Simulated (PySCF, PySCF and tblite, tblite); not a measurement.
# C₆H₁₀F₂: a path driven as ring inversion, and NMR exchange

Aim: the barrier and rate of ring inversion in C₆H₁₀F₂ (`F[C@@H]1CCC[C@H](F)C1`), and what it does to NMR lines.

Programs: PySCF 2.14.0 with density-fitted response routines of our own, and tblite 0.8.0. All values are computed, except where a source is named. Atoms count from 0 throughout.

### Step 1. The starting structure

18 atoms, charge 0, multiplicity 1; geometry from: force field or distance geometry start.

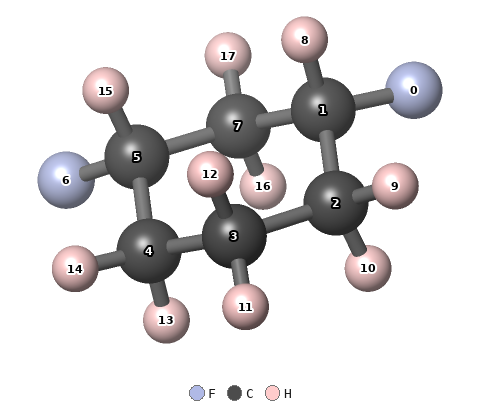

The starting geometry (fluorine light blue, carbon dark grey, hydrogen pink), atoms numbered.

### Step 2. GFN2-xTB relaxation, start minimum

Job settings and geometry (Å):

```
{"job": {"xc": "GFN2-xTB", "basis": "xTB", "kind": "relax"}, "charge": 0, "multiplicity": 1}
F     -2.400400    -0.533300     1.117900
C     -1.088500    -0.280800     0.926800
C     -0.916000     1.100100     0.332800
C      0.527900     1.407200    -0.034600
C      1.116500     0.308200    -0.909200
C      0.939800    -1.074100    -0.303400
F      1.381500    -1.999800    -1.196700
C     -0.501200    -1.361000     0.041300
H     -0.601800    -0.324100     1.923700
H     -1.307900     1.855600     1.034400
H     -1.555500     1.180600    -0.569000
H      0.592600     2.365800    -0.530800
H      1.115100     1.478400     0.904600
H      0.640100     0.331300    -1.904900
H      2.178300     0.511200    -1.093900
H      1.564400    -1.164400     0.608800
H     -1.098800    -1.443200    -0.879700
H     -0.594900    -2.351300     0.520100
```

On the command line:

```console
$ OMP_NUM_THREADS=1 python ens_run.py task.json out
```

This one command runs the whole study; its stages follow in the order run.

The log of the run:

```text
step      E/eV     max force
  0    -746.59331    1.232
  1    -746.65914    0.237
  2    -746.66401    0.191
  3    -746.67020    0.111
  4    -746.67252    0.122
  5    -746.67469    0.097
  6    -746.67558    0.080
  7    -746.67642    0.070
  8    -746.67727    0.073
  9    -746.67840    0.101
 10    -746.67973    0.111
 11    -746.68125    0.091
 12    -746.68266    0.110
 13    -746.68368    0.091
 14    -746.68426    0.061
 15    -746.68460    0.045
 16    -746.68484    0.038
 17    -746.68505    0.037
 18    -746.68522    0.035
 19    -746.68536    0.028
 20    -746.68548    0.024
 21    -746.68558    0.022
 22    -746.68566    0.020
 23    -746.68574    0.019
 24    -746.68583    0.022
 25    -746.68592    0.020
 26    -746.68598    0.014
 27    -746.68600    0.007
 28    -746.68601    0.005
 29    -746.68601    0.003
 30    -746.68601    0.003
```

It took 0.1 s on 1 thread of AMD EPYC 9R45, shared host.

The energy fell by 0.093 eV, and the atoms moved 0.05 Å (root mean square).

### Step 3. Relaxed scan, ring torsion 4 driven

Job settings and geometry (Å):

```
{"job": {"xc": "GFN2-xTB", "basis": "xTB", "coordinate": [["t", [4, 5, 7, 1], 1.0]], "kind": "drive"}, "charge": 0, "multiplicity": 1}
F     -2.405943    -0.537059     1.183307
C     -1.070514    -0.275566     0.938360
C     -0.932489     1.105596     0.308691
C      0.533309     1.389526    -0.007032
C      1.103712     0.317462    -0.931291
C      0.948200    -1.057346    -0.291765
F      1.431601    -2.022857    -1.155436
C     -0.513227    -1.357411     0.020598
H     -0.577299    -0.307095     1.919554
H     -1.331384     1.857653     0.991017
H     -1.526213     1.132078    -0.607168
H      0.623257     2.367234    -0.481384
H      1.108074     1.412939     0.921770
H      0.571003     0.320399    -1.884316
H      2.158838     0.506920    -1.134041
H      1.562572    -1.136926     0.615564
H     -1.086049    -1.371559    -0.909136
H     -0.606207    -2.337672     0.491052
```

The log of the run:

```text
point  coordinate     E/eV
  0    -44.000     -746.63898
  1    -29.900     -746.53627
  2    -15.300     -746.42414
  3     -0.500     -746.34534
  4     14.500     -746.32769
  5     29.300     -746.36666
  6     43.700     -746.42496
  7     57.500     -746.45289
```

Wall time 0.76 s (1 thread of AMD EPYC 9R45, shared host).

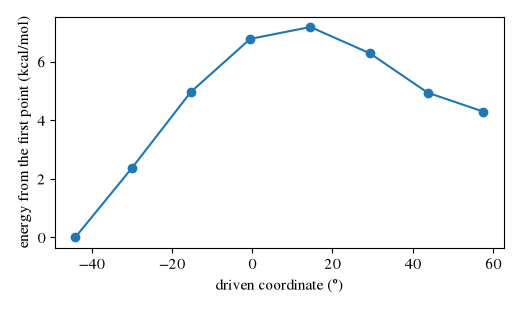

Energy along the scan.

### Step 4. Relaxed scan, ring torsion 1 driven

Job settings and geometry (Å):

```
{"job": {"xc": "GFN2-xTB", "basis": "xTB", "coordinate": [["t", [1, 2, 3, 4], 1.0]], "kind": "drive"}, "charge": 0, "multiplicity": 1}
F     -2.463813    -0.749954     0.449972
C     -1.224033    -0.267150     0.824886
C     -0.954210     1.045680     0.094694
C      0.539385     1.346932     0.142032
C      1.308246     0.340203    -0.720370
C      0.637280    -1.036844    -0.742470
F     -0.208405    -1.112200    -1.835298
C     -0.153733    -1.327815     0.529155
H     -1.298892    -0.105735     1.908835
H     -1.532518     1.848628     0.552930
H     -1.280703     0.939785    -0.941071
H      0.729956     2.357988    -0.217992
H      0.880655     1.294034     1.178451
H      1.354531     0.692864    -1.752100
H      2.330582     0.237377    -0.355819
H      1.381076    -1.827098    -0.909771
H     -0.650772    -2.294457     0.431216
H      0.552680    -1.385114     1.357152
```

The log of the run:

```text
point  coordinate     E/eV
  0     55.600     -746.40666
  1     40.600     -746.47079
  2     26.900     -746.47313
  3     12.900     -746.45260
  4     -1.400     -746.44539
  5    -15.700     -746.47150
  6    -29.500     -746.49627
  7    -43.200     -746.48950
  8    -57.700     -746.47870
```

Wall time 1.6 s (1 thread of AMD EPYC 9R45, shared host).

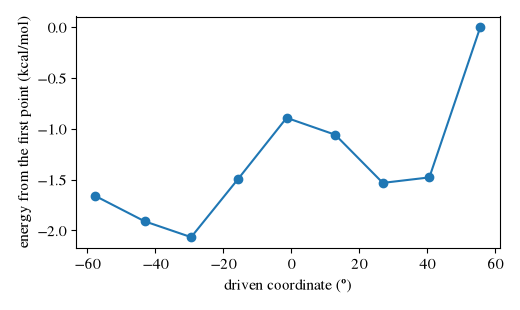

Energy along the scan.

### Step 5. Relaxed scan, ring torsion 4 driven

Job settings and geometry (Å):

```
{"job": {"xc": "GFN2-xTB", "basis": "xTB", "coordinate": [["t", [4, 5, 7, 1], 1.0]], "kind": "drive"}, "charge": 0, "multiplicity": 1}
F     -2.509737    -0.452854     0.369468
C     -1.191022    -0.490367     0.792095
C     -0.656320     0.941367     0.881748
C     -0.023264     1.362682    -0.440762
C      1.226653     0.523104    -0.725628
C      1.065409    -0.908741    -0.205608
F      1.785125    -1.770408    -1.013587
C     -0.395455    -1.341757    -0.199095
H     -1.222592    -0.954222     1.785974
H      0.081751     1.003002     1.682644
H     -1.487663     1.600962     1.134444
H     -0.758130     1.234980    -1.236663
H      0.245563     2.418608    -0.407555
H      1.407254     0.474912    -1.800613
H      2.103016     0.979062    -0.262967
H      1.497815    -1.026451     0.796873
H     -0.813438    -1.205346    -1.198179
H     -0.468332    -2.400724     0.051540
```

The log of the run:

```text
point  coordinate     E/eV
  0    -51.800     -746.46687
  1    -38.300     -746.40742
  2    -24.300     -746.35256
  3    -10.300     -746.33478
  4      3.700     -746.36815
  5     17.600     -746.44022
  6     31.100     -746.51801
  7     44.200     -746.56539
  8     56.800     -746.54333
```

It took 0.74 s on 1 thread of AMD EPYC 9R45, shared host.

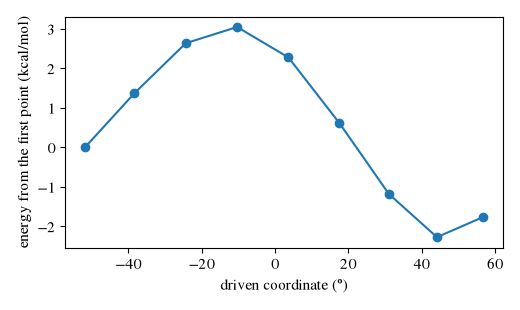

Energy along the scan.

### Step 6. Nudged elastic band, leg 1

Job settings and geometry (Å):

```
{"job": {"xc": "GFN2-xTB", "basis": "xTB", "kind": "neb"}, "charge": 0, "multiplicity": 1}
F     -2.405943    -0.537059     1.183307
C     -1.070514    -0.275566     0.938360
C     -0.932489     1.105596     0.308691
C      0.533309     1.389526    -0.007032
C      1.103712     0.317462    -0.931291
C      0.948200    -1.057346    -0.291765
F      1.431601    -2.022857    -1.155436
C     -0.513227    -1.357411     0.020598
H     -0.577299    -0.307095     1.919554
H     -1.331384     1.857653     0.991017
H     -1.526213     1.132078    -0.607168
H      0.623257     2.367234    -0.481384
H      1.108074     1.412939     0.921770
H      0.571003     0.320399    -1.884316
H      2.158838     0.506920    -1.134041
H      1.562572    -1.136926     0.615564
H     -1.086049    -1.371559    -0.909136
H     -0.606207    -2.337672     0.491052
```

The log of the run:

```text
image   E - E0 / eV
  0       0.0000
  1       0.0712
  2       0.2258
  3       0.3409
  4       0.3463
  5       0.2654
  6       0.2309
```

Wall time 0.71 s (1 thread of AMD EPYC 9R45, shared host); peak memory 0.2 GiB.

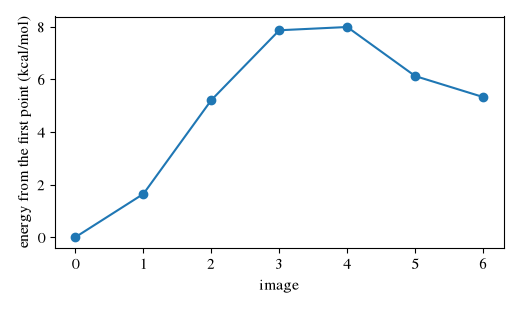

Energy along the band.

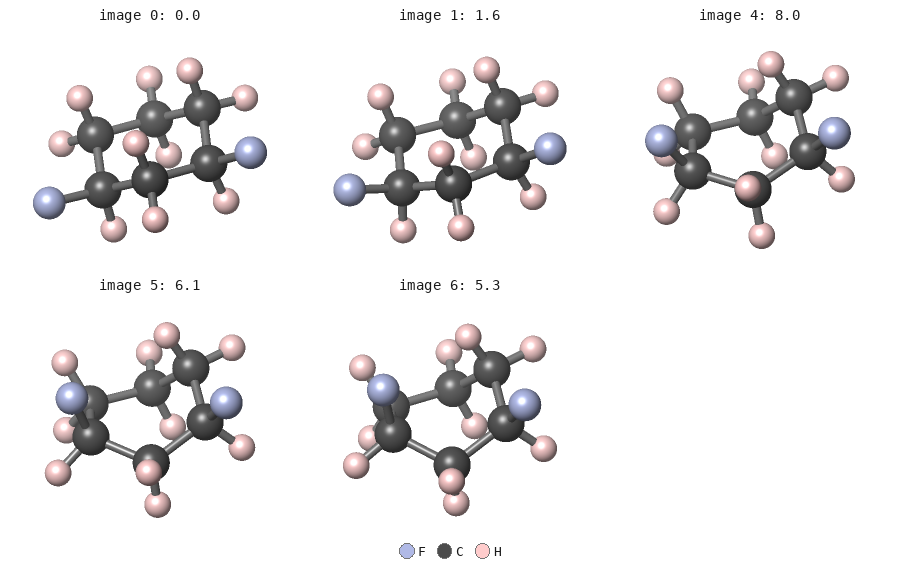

Images along the band, with energies in kcal/mol.

### Step 7. Saddle search, leg 1

Job settings and geometry (Å):

```
{"job": {"xc": "GFN2-xTB", "basis": "xTB", "kind": "saddle"}, "charge": 0, "multiplicity": 1}
F     -2.516964    -0.600969     0.683916
C     -1.199124    -0.218160     0.872296
C     -0.947371     1.090874     0.139229
C      0.550246     1.363288     0.136968
C      1.243754     0.385305    -0.804386
C      0.791955    -1.072902    -0.627818
F      0.322006    -1.521229    -1.855564
C     -0.284279    -1.369784     0.427905
H     -1.104501    -0.059974     1.954936
H     -1.495269     1.891739     0.637778
H     -1.316837     1.008798    -0.884324
H      0.748865     2.382245    -0.196313
H      0.942946     1.258752     1.150866
H      1.010629     0.666607    -1.833829
H      2.325531     0.452072    -0.684254
H      1.657720    -1.714470    -0.420741
H     -0.928599    -2.141029    -0.000953
H      0.199291    -1.801162     1.304287
```

The log of the run:

```text
step      E/eV     max force
  0    -746.33976   0.0446
  1    -746.33419   0.0818
  2    -746.33763   0.0348
  3    -746.33460   0.0434
  4    -746.33231   0.0676
  5    -746.33106   0.0729
  6    -746.33125   0.0410
  7    -746.33183   0.0607
  8    -746.33209   0.0055
  9    -746.33144   0.1029
 10    -746.33214   0.0157
 11    -746.33216   0.0000
lowest wavenumbers (cm-1): -111.7 46.4 260.8 329.0 358.3 385.0
```

It took 1.8 s on 1 thread of AMD EPYC 9R45, shared host; peak memory 0.2 GiB.

Point group C1; 1 imaginary mode, 112i cm⁻¹, carried by F6, C7, C4. Steps downhill from it reached both ends.

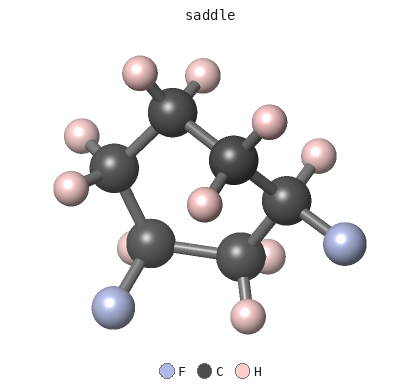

The saddle point.

### Step 8. Nudged elastic band, leg 2

Job settings and geometry (Å):

```
{"job": {"xc": "GFN2-xTB", "basis": "xTB", "kind": "neb"}, "charge": 0, "multiplicity": 1}
F     -2.463813    -0.749954     0.449972
C     -1.224033    -0.267150     0.824886
C     -0.954210     1.045680     0.094694
C      0.539385     1.346932     0.142032
C      1.308246     0.340203    -0.720370
C      0.637280    -1.036844    -0.742470
F     -0.208405    -1.112200    -1.835298
C     -0.153733    -1.327815     0.529155
H     -1.298892    -0.105735     1.908835
H     -1.532518     1.848628     0.552930
H     -1.280703     0.939785    -0.941071
H      0.729956     2.357988    -0.217992
H      0.880655     1.294034     1.178451
H      1.354531     0.692864    -1.752100
H      2.330582     0.237377    -0.355819
H      1.381076    -1.827098    -0.909771
H     -0.650772    -2.294457     0.431216
H      0.552680    -1.385114     1.357152
```

The log of the run:

```text
image   E - E0 / eV
  0       0.0000
  1       0.0203
  2       0.0491
  3       0.0415
  4       0.0139
  5      -0.0127
  6      -0.0222
```

It took 0.91 s on 1 thread of AMD EPYC 9R45, shared host; peak memory 0.2 GiB.

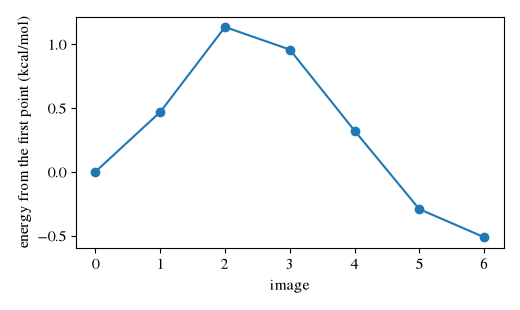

Energy along the band.

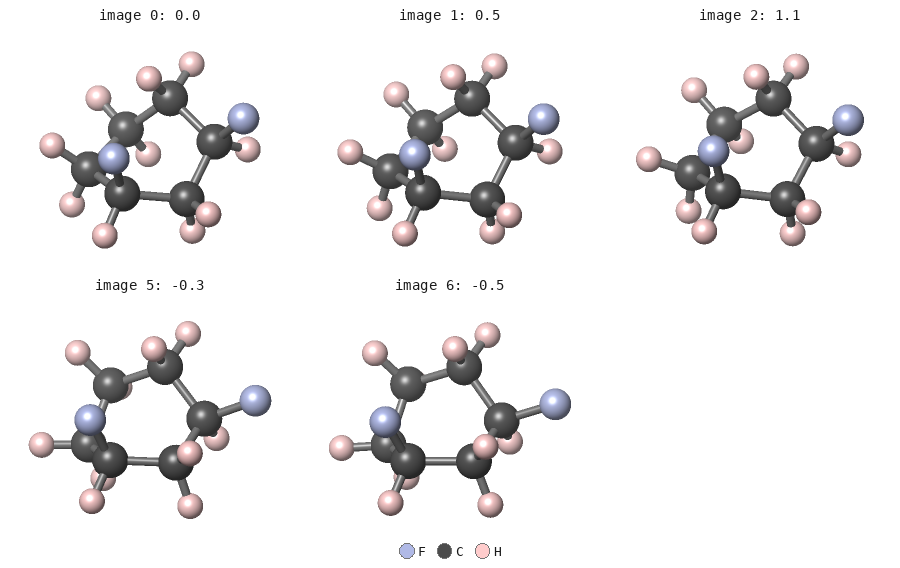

Images along the band, with energies in kcal/mol.

### Step 9. Saddle search, leg 2

Job settings and geometry (Å):

```
{"job": {"xc": "GFN2-xTB", "basis": "xTB", "kind": "saddle"}, "charge": 0, "multiplicity": 1}
F     -2.453144    -0.756344     0.561053
C     -1.183265    -0.296042     0.867913
C     -0.968460     1.026701     0.134761
C      0.507256     1.407870     0.030177
C      1.366753     0.304548    -0.615454
C      0.614091    -1.012357    -0.784038
F     -0.243388    -0.929767    -1.864498
C     -0.159414    -1.370161     0.479518
H     -1.191387    -0.160834     1.957075
H     -1.516067     1.816296     0.652996
H     -1.395480     0.924371    -0.863315
H      0.577675     2.318811    -0.564946
H      0.892219     1.639646     1.024953
H      1.721744     0.617741    -1.598503
H      2.241057     0.102026     0.004150
H      1.312547    -1.820102    -1.040792
H     -0.689542    -2.312586     0.336350
H      0.566804    -1.499817     1.282602
```

The log of the run:

```text
step      E/eV     max force
  0    -746.40599   0.0639
  1    -746.41717   0.0955
  2    -746.42395   0.1953
  3    -746.42083   0.0509
  4    -746.42511   0.0631
  5    -746.42865   0.0712
  6    -746.43150   0.0474
  7    -746.43350   0.0996
  8    -746.43279   0.0233
  9    -746.43397   0.0339
 10    -746.43454   0.0410
 11    -746.43471   0.0037
lowest wavenumbers (cm-1): -61.6 121.6 227.2 312.5 323.4 363.8
```

Run time: 2.6 s. Hardware: 1 thread of AMD EPYC 9R45, shared host; peak memory 0.2 GiB.

Point group C1; 1 imaginary mode, 62i cm⁻¹, carried by F0, F6, C7, C4. Steps downhill from it reached both ends.

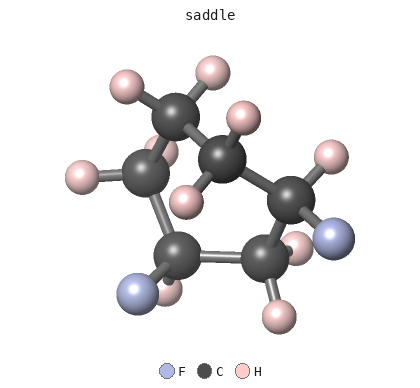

The saddle point.

### Step 10. Nudged elastic band, leg 5

Job settings and geometry (Å):

```
{"job": {"xc": "GFN2-xTB", "basis": "xTB", "kind": "neb"}, "charge": 0, "multiplicity": 1}
F     -2.509737    -0.452854     0.369468
C     -1.191022    -0.490367     0.792095
C     -0.656320     0.941367     0.881748
C     -0.023264     1.362682    -0.440762
C      1.226653     0.523104    -0.725628
C      1.065409    -0.908741    -0.205608
F      1.785125    -1.770408    -1.013587
C     -0.395455    -1.341757    -0.199095
H     -1.222592    -0.954222     1.785974
H      0.081751     1.003002     1.682644
H     -1.487663     1.600962     1.134444
H     -0.758130     1.234980    -1.236663
H      0.245563     2.418608    -0.407555
H      1.407254     0.474912    -1.800613
H      2.103016     0.979062    -0.262967
H      1.497815    -1.026451     0.796873
H     -0.813438    -1.205346    -1.198179
H     -0.468332    -2.400724     0.051540
```

The log of the run:

```text
image   E - E0 / eV
  0       0.0000
  1       0.0530
  2       0.1320
  3       0.1635
  4       0.0937
  5      -0.0195
  6      -0.0695
```

Run time: 0.69 s. Hardware: 1 thread of AMD EPYC 9R45, shared host; peak memory 0.2 GiB.

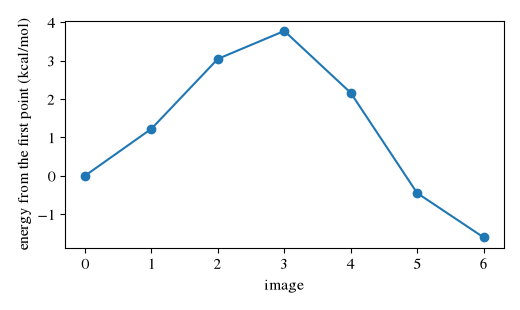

Energy along the band.

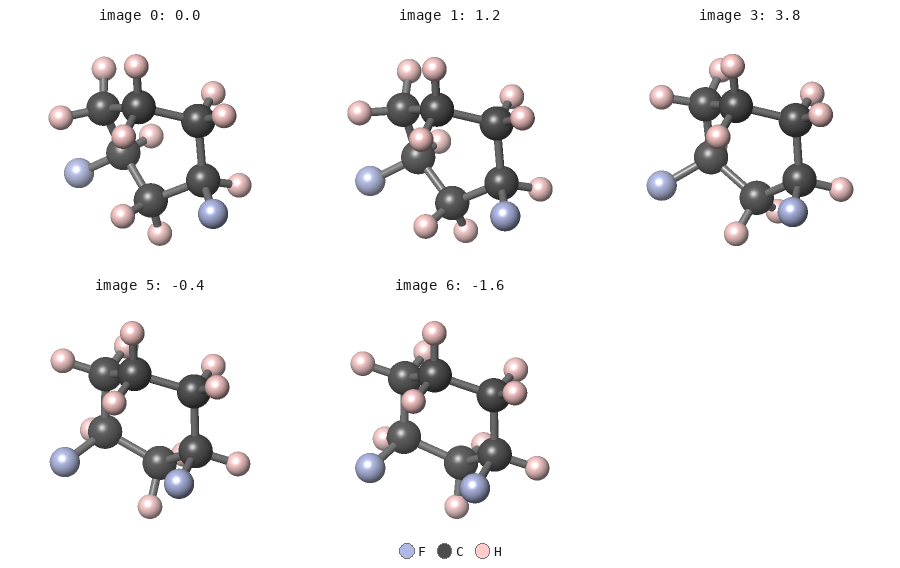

Images along the band, with energies in kcal/mol.

### Step 11. Saddle search, leg 5

Job settings and geometry (Å):

```
{"job": {"xc": "GFN2-xTB", "basis": "xTB", "kind": "saddle"}, "charge": 0, "multiplicity": 1}
F     -2.388624    -0.341867    -0.065285
C     -1.250072    -0.416324     0.727427
C     -0.691800     0.992370     0.863135
C     -0.004285     1.383755    -0.438241
C      1.276774     0.572284    -0.569216
C      1.052023    -0.941761    -0.473926
F      1.176321    -1.478939    -1.749625
C     -0.293057    -1.436764     0.092965
H     -1.611537    -0.784925     1.695754
H      0.017136     1.021189     1.692384
H     -1.518811     1.667028     1.088923
H     -0.676286     1.183885    -1.274076
H      0.237169     2.447209    -0.442024
H      1.759623     0.771454    -1.527361
H      1.966482     0.876264     0.220951
H      1.877969    -1.394589     0.089129
H     -0.834200    -1.887761    -0.742366
H     -0.094825    -2.232508     0.811453
```

The log of the run:

```text
step      E/eV     max force
  0    -746.33564   0.0197
  1    -746.33744   0.0830
  2    -746.33597   0.0165
  3    -746.33746   0.0344
  4    -746.33869   0.0363
  5    -746.33955   0.0282
  6    -746.34041   0.0311
  7    -746.34074   0.0350
  8    -746.34096   0.0152
  9    -746.34106   0.0117
 10    -746.34109   0.0058
 11    -746.34110   0.0010
lowest wavenumbers (cm-1): -111.1 27.4 246.5 330.5 351.7 413.9
```

Wall time 1.8 s (1 thread of AMD EPYC 9R45, shared host); peak memory 0.2 GiB.

Point group Cs; 1 imaginary mode, 111i cm⁻¹, carried by C7, F6, F0, H17. It was not shown to link both ends.

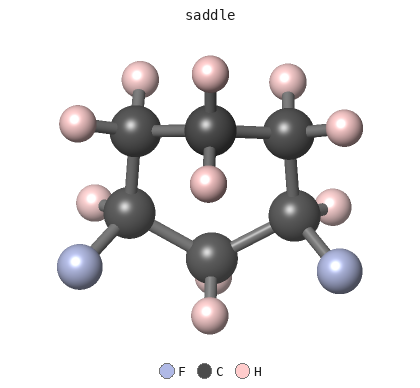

The saddle point.

[end of part 1 of 4]
